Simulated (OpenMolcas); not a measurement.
**Run report: CH₄Si, geometry relaxation (part 1 of 4)**

The run: geometry relaxation of CH₄Si. Method and program: CASSCF/ANO-RCC-VDZP, DKH2 (OpenMolcas 26.06).

The geometry comes from this level: PBE0-D4/def2-TZVP.

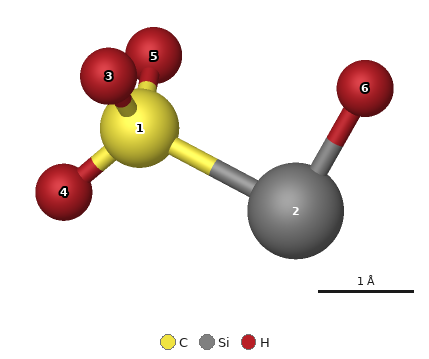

**Figure 1.** The input geometry (ball-and-stick view, seen at a tilt; atoms are numbered from 1 in the order of the input). Bond lengths as drawn: C–H 1.09 to 1.10 Å, C–Si 1.89 Å and H–Si 1.53 Å.

Key numbers

```csv
quantity,value
outcome,converged
total energy,−329.729291 hartree
CASSCF energy,−329.729291 hartree
basis functions,52
hardware,"1 thread of AMD EPYC (Zen 3), 192 GiB of memory available, shared host"
wall time,32 s
peak memory,0.081 GiB
```

Input
```
* CH4Si CASSCF
>>> EXPORT MOLCAS_PRINT=2
&GATEWAY
Coord
geom.xyz
Basis
ANO-RCC-VDZP
Group
NoSym
RICD
>>> COPY $CurrDir/step2.RasOrb $Project.RasOrb
>>> EXPORT MOLCAS_MAXITER=40
>>> Do While
&SEWARD
&RASSCF
FileOrb
$Project.RasOrb
Spin
1
Nactel
2 0 0
Inactive
11
Ras2
2
OrbListing
Nothing
&SLAPAF
>>> EndDo
```

File geom.xyz
```
6

C     -0.093500    -0.366000    -0.370300
Si     0.917300     0.209800     1.122300
H     -1.156900    -0.410100    -0.102200
H      0.215000    -1.335600    -0.763000
H     -0.024000     0.382000    -1.170800
H      0.142200     1.520000     1.284000
```

Run as:
```bash
export MOLCAS_MEM=1860
pymolcas step9.inp > step9.log
```

The program's output
```
--- Start Module: gateway ---

                                              &GATEWAY

                       available to each process: 1.9 GB of memory, 1 thread

++    Symmetry information:
      ---------------------

                    Character Table for C1

                             E
                    a        1  x, y, xy, Rz, z, xz, Ry, yz, Rx, I
--

++    Basis set information:
      ----------------------

      Basis set label: C.ANO-RCC...3S2P1D.

      Electronic valence basis set:
      ------------------
      Associated Effective Charge   6.000000 au
      Associated Actual Charge      6.000000 au
      Nuclear Model: Point charge

      Shell  nPrim  nBasis  Cartesian Spherical Contaminant
         s      14       3        X
         p       9       2        X
         d       4       1                 X

      Basis set label: SI.ANO-RCC...4S3P1D.

      Electronic valence basis set:
      ------------------
      Associated Effective Charge  14.000000 au
      Associated Actual Charge     14.000000 au
      Nuclear Model: Point charge

      Shell  nPrim  nBasis  Cartesian Spherical Contaminant
         s      17       4        X
         p      12       3        X
         d       5       1                 X

      Basis set label: H.ANO-RCC...2S1P.

      Electronic valence basis set:
      ------------------
      Associated Effective Charge   1.000000 au
      Associated Actual Charge      1.000000 au
      Nuclear Model: Point charge

      Shell  nPrim  nBasis  Cartesian Spherical Contaminant
         s       8       2        X
         p       4       1        X
--

++    Molecular structure info:
      -------------------------

                    ************************************************
                    **** Cartesian Coordinates / bohr, angstrom ****
                    ************************************************

     Center  Label                x              y              z                     x              y              z
        1      C1              -0.176689      -0.691640      -0.699766             -0.093500      -0.366000      -0.370300
        2      SI2              1.733446       0.396465       2.120840              0.917300       0.209800       1.122300
        3      H3              -2.186224      -0.774977      -0.193130             -1.156900      -0.410100      -0.102200
        4      H4               0.406291      -2.523918      -1.441861              0.215000      -1.335600      -0.763000
        5      H5              -0.045353       0.721875      -2.212491             -0.024000       0.382000      -1.170800
        6      H6               0.268719       2.872384       2.426408              0.142200       1.520000       1.284000

                    ***************************************
                    *    InterNuclear Distances / bohr    *
                    ***************************************

               1 C1            2 SI2           3 H3            4 H4            5 H5            6 H6
    1 C1       0.000000
    2 SI2      3.576087        0.000000
    3 H3       2.074091        4.700058        0.000000
    4 H4       2.061023        4.794039        3.367382        0.000000
    5 H5       2.074515        4.695506        3.301774        3.366457        0.000000
    6 H6       4.761682        2.892918        5.117809        6.640972        5.122765        0.000000

                    *******************************************
                    *    InterNuclear Distances / angstrom    *
                    *******************************************

               1 C1            2 SI2           3 H3            4 H4            5 H5            6 H6
    1 C1       0.000000
    2 SI2      1.892384        0.000000
    3 H3       1.097562        2.487163        0.000000
    4 H4       1.090646        2.536896        1.781942        0.000000
    5 H5       1.097786        2.484755        1.747224        1.781452        0.000000
    6 H6       2.519774        1.530866        2.708228        3.514251        2.710850        0.000000

                    **************************************
                    *    Valence Bond Angles / degree    *
                    **************************************
                          Atom centers                 Phi
                      3 H3       1 C1       4 H4       109.04
                      3 H3       1 C1       5 H5       105.48
                      4 H4       1 C1       5 H5       108.98
--

            Nuclear Potential Energy             48.60369365 au

--- Stop Module: gateway /rc=_RC_ALL_IS_WELL_ ---
--- Module gateway spent 1 second ---

>>> COPY step2.RasOrb step9.RasOrb

>>> EXPORT MOLCAS_MAXITER = 40

--- Start Module: seward ---

                                              &SEWARD

                       available to each process: 1.9 GB of memory, 1 thread

               SEWARD will generate:
                  Multipole Moment integrals up to order  2
                  Kinetic Energy integrals
                  Nuclear Attraction integrals (point charge)
                  One-Electron Hamiltonian integrals
                  Velocity integrals
                  Relativistic Douglas-Kroll-Hess integrals:
                    - Parametrization         : EXP
                    - DKH order of Hamiltonian: 2
                    - DKH order of Properties : 0
                         - multipole moment operators
                         - electric potential operators
                         - contact operators
                  Orbital angular momentum around (  1.0182   0.0702   1.1249 )
                  Velocity quadrupole around (  1.0182   0.0702   1.1249 )
                  Atomic mean-field integrals
                  RI decomposed two-electron repulsion integrals stored Cholesky style
                   - acCD auxiliary basis
                   - CD Threshold:   1.00E-04

                   Integrals are discarded if absolute value <: 1.00E-14
                   Integral cutoff threshold is set to       <: 1.00E-16

            Nuclear Potential Energy             48.60369365 au

      Basis set specifications :
      Symmetry species         a
      Basis functions           52

--- Stop Module: seward /rc=_RC_ALL_IS_WELL_ ---
--- Module seward spent 1 second ---

--- Start Module: rasscf ---

                                              &RASSCF

                       available to each process: 1.9 GB of memory, 1 thread

      Header of the ONEINT file:
      --------------------------

      OrdInt status: non-squared

      Cartesian coordinates in angstrom:
      -----------------------------------------------------
      No.  Label        X            Y            Z
      -----------------------------------------------------
       1   C1        -0.09350000  -0.36600000  -0.37030000
       2   SI2        0.91730000   0.20980000   1.12230000
       3   H3        -1.15690000  -0.41010000  -0.10220000
       4   H4         0.21500000  -1.33560000  -0.76300000
       5   H5        -0.02400000   0.38200000  -1.17080000
       6   H6         0.14220000   1.52000000   1.28400000
      -----------------------------------------------------
      Nuclear repulsion energy =   48.60369365

++    Wave function specifications:
      -----------------------------

      Number of closed shell electrons          22
      Number of electrons in active shells       2
      Max number of holes in RAS1 space          0
      Max nr of electrons in RAS3 space          0
      Number of inactive orbitals               11
      Number of active orbitals                  2
      Number of secondary orbitals              39
      Spin quantum number                      0.0
      State symmetry                             1
--

++    Orbital specifications:
      -----------------------

      Symmetry species                           1
                                                 a
      Frozen orbitals                            0
      Inactive orbitals                         11
      Active orbitals                            2
      RAS1 orbitals                              0
      RAS2 orbitals                              2
      RAS3 orbitals                              0
      Secondary orbitals                        39
      Deleted orbitals                           0
      Number of basis functions                 52
--

++    CI expansion specifications:
      ----------------------------

      Number of CSFs                             3
      Number of spin combinations                3
      Number of determinants                     4
      Number of root(s) required                 1
      Root chosen for geometry opt.              1
      CI root used                               1

      highest root included in the CI            1
      max. size of the explicit Hamiltonian      3
--

++    Optimization specifications:
      ----------------------------

      RASSCF algorithm: LK RI/DF
      Maximum number of macro iterations       200
      Maximum number of SX iterations          100
      Threshold for RASSCF energy            1.000E-08
      Threshold for max MO rotation          1.000E-01
      Threshold for max BLB element          1.000E-04
      Level shift parameter                  5.000E-01
      Make Quasi-Newton update
--

      The MO-coefficients are taken from the file:
      step9.RasOrb
      Title: RASSCF average (pseudo-natural) orbitals

      Total molecular charge    0.00

      ************************************************************************************************************************
      *                                            Wave function control section                                             *
      ************************************************************************************************************************

                                         RASSCF iterations: Energy and convergence statistics
                                         ----------------------------------------------------

          iter iter root      energy       change     param      element    value   shift minimum  type update hh:mm:ss
 Nr of preliminary CI iterations:   1
        1   1    3    1  -329.72882626    0.00E+00   1.00E-05   12  19 1  2.93E-06   0.11   0.00    SX    NO    0:00:00
        2   1    3    1  -329.72882626   -8.87E-11   6.61E-06   12  19 1  1.31E-06   0.11   0.00    SX    NO    0:00:00
        3   1    3    1  -329.72882626   -2.56E-11   4.55E-06   12  19 1  6.42E-07   0.11   0.00    SX    NO    0:00:00
        4   1    2    1  -329.72882626   -9.32E-12   3.15E-06   12  18 1  3.41E-07   0.11   0.00    SX    NO    0:00:00
      Convergence after  4 iterations
        5   1    2    1  -329.72882626   -6.14E-12   3.15E-06   12  18 1  2.35E-07   0.11   0.00    SX    NO    0:00:00

      ************************************************************************************************************************
                                                      Wave function printout:
                       occupation of active orbitals, and spin coupling of open shells (u,d: Spin up or down)
      ************************************************************************************************************************

      Note: transformation to natural orbitals
      has been made, which may change the order of the CSFs.

      printout of CI-coefficients larger than  0.05 for root  1
      energy=    -329.728826
      conf/sym  11     Coeff  Weight
             1  20   0.97582 0.95222
             3  02  -0.21860 0.04778

      Natural orbitals and occupation numbers for root  1
      sym 1:   1.904431   0.095569

      ************************************************************************************************************************
      *                                                    Final results                                                     *
      ************************************************************************************************************************

++    Final optimization conditions:
      ------------------------------

      Average CI energy                            -329.72882626
      RASSCF energy for state  1                   -329.72882626
      Super-CI energy                                -0.00000000
      RASSCF energy change                           -0.00000000
      Max change in MO coefficients               2.485E-06
      Max non-diagonal density matrix element     3.154E-06
      Maximum BLB matrix element                  2.351E-07
      (orbital pair  12,  18 in symmetry   1)
      Norm of electronic gradient            7.016E-07
--

      Final state energy(ies):
      ------------------------

::    RASSCF root number  1 Total energy:   -329.72882626
      Von Neumann Entropy (Root   1) =  0.27691

      Mulliken population analysis for root number:  1
      -----------------------------------------------

++    Molecular charges:
      ------------------

      Mulliken charges per centre
      ---------------------------

                C1      SI2     H3      H4      H5      H6
      Total    6.0144 13.6893  1.0511  1.0554  1.0511  1.1387

      N-E     -0.0144  0.3107 -0.0511 -0.0554 -0.0511 -0.1387

      Total electronic charge=   24.000000

      Total            charge=   -0.000000
--

      Expectation values of various properties for root number:  1
      -----------------------------------------------------------

++    Molecular properties:
      ---------------------

      Charge (e):
                      =   -0.0000
      Dipole Moment (debye):
      Origin of the operator (angstrom)=    0.5388    0.0372    0.5953
                   X= -5.2215E-01               Y= -1.7667E-01               Z= -6.8051E-01           Total=  8.7575E-01
      Quadrupole Moment (debye*angstrom):
      Origin of the operator (angstrom)=    0.5388    0.0372    0.5953
                  XX= -2.2416E+01              XY=  1.4623E+00              XZ= -2.1565E+00              YY= -2.2357E+01
                  YZ= -7.2033E-01              ZZ= -2.2128E+01
      In traceless form (debye*angstrom)
                  XX= -1.7352E-01              XY=  2.1935E+00              XZ= -3.2347E+00              YY= -8.4690E-02
                  YZ= -1.0805E+00              ZZ=  2.5821E-01
--

      LoProp population analysis for root number:  1
      -----------------------------------------------

++    LoProp analysis:
      ----------------

++    Static properties:
      ------------------

      LoProp Charges per center

                   C1       SI2      H3       H4       H5       H6
      Nuclear      6.0000  14.0000   1.0000   1.0000   1.0000   1.0000
      Electronic  -6.5453 -13.6133  -0.8934  -0.9011  -0.8934  -1.1534

      Total       -0.5453   0.3867   0.1066   0.0989   0.1066  -0.1534
--

      Natural Bond Order analysis for root number:  1

++    Natural Bond Order analysis
      ---------------------------
      Based on LoProp computed density
      -------------------------------------------------------------------------------------
      Atom A       Atom B       Bond Order | Atom A       Atom B       Bond Order
        C1           SI2            0.800  |   SI2          H6             0.784
      -------------------------------------------------------------------------------------
      NBO located      3.169 electrons involved in    2 bonds.
      NBO located      0.988 non-bonded electrons on atom C1
      NBO located      0.993 non-bonded electrons on atom SI2
      NBO located      1.003 non-bonded electrons on atom SI2
      NBO located      0.999 non-bonded electrons on atom SI2
      NBO located      1.000 non-bonded electrons on atom SI2
      NBO located      0.999 non-bonded electrons on atom SI2
      The remaining    4.678 electrons are to be considered as diffuse
--

--

      Average orbitals are written to the RASORB file
      Natural orbitals for root   1 are written to the RASORB.1 file
      Spin density orbitals for root   1 are written to the SPDORB.1 file

--- Stop Module: rasscf /rc=_RC_ALL_IS_WELL_ ---
--- Module rasscf spent 1 second ---

--- Start Module: slapaf ---

                                              &SLAPAF

                       available to each process: 1.9 GB of memory, 1 thread

--- Stop Module: slapaf /rc=_RC_INVOKED_OTHER_MODULE_ ---

--- Start Module: alaska ---

                                              &ALASKA

                       available to each process: 1.9 GB of memory, 1 thread

                     Threshold for contributions to the gradient: 1.000E-07

                    ********************************************
                    * Symmetry Adapted Cartesian Displacements *
                    ********************************************

           Irreducible representation : a
           Basis function(s) of irrep: x, y, xy, Rz, z, xz, Ry, yz, Rx, I
```
